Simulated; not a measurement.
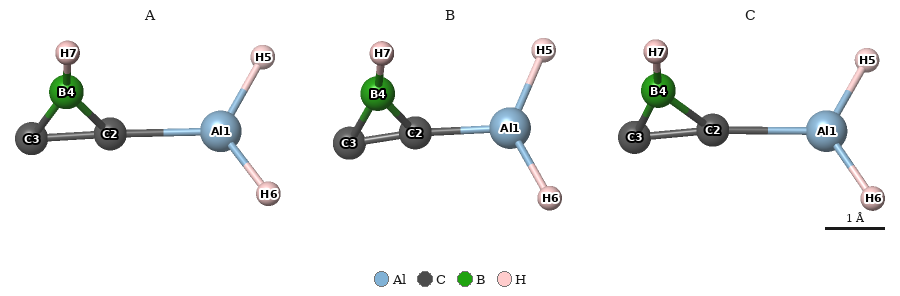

3 geometries from one relaxation of C2H3AlB (multiplicity 2), in shuffled order. The picture is a ball-and-stick view, seen from a free direction.



All numbers below come from an electronic-structure code, UKS PBE-D4/def2-SVP. (force threshold 0.03 eV/Å; at most 250 steps)

> Order the frames from highest to lowest energy.

B, A, C. They are steps 0, 2, 7, at +330.1 kJ/mol, +8.90 kJ/mol relative to the last. The energy falls by 330.1 kJ/mol in 7 geometry steps. Largest force component: 10 eV/Å at the start, 0.024 eV/Å at the end. The largest move after the best rigid fit is that of H7, 0.45 Å. Largest moves by element: H 0.45 Å, B 0.35 Å, C 0.32 Å, Al 0.30 Å. Near-neighbour distances that change, for instance: Al1–C2 1.613 → 1.940 Å, C2–C3 1.152 → 1.340 Å, C2–B4 1.394 → 1.567 Å, C3–B4 1.573 → 1.475 Å. Bond angles that change, for instance: C3–C2–B4 75.7° → 60.4°, Al1–C2–B4 115.1° → 130.1°, H5–Al1–H6 134.8° → 124.9°. Cost: 15 s on 2 threads of Arm Neoverse V1, with other jobs on the host.
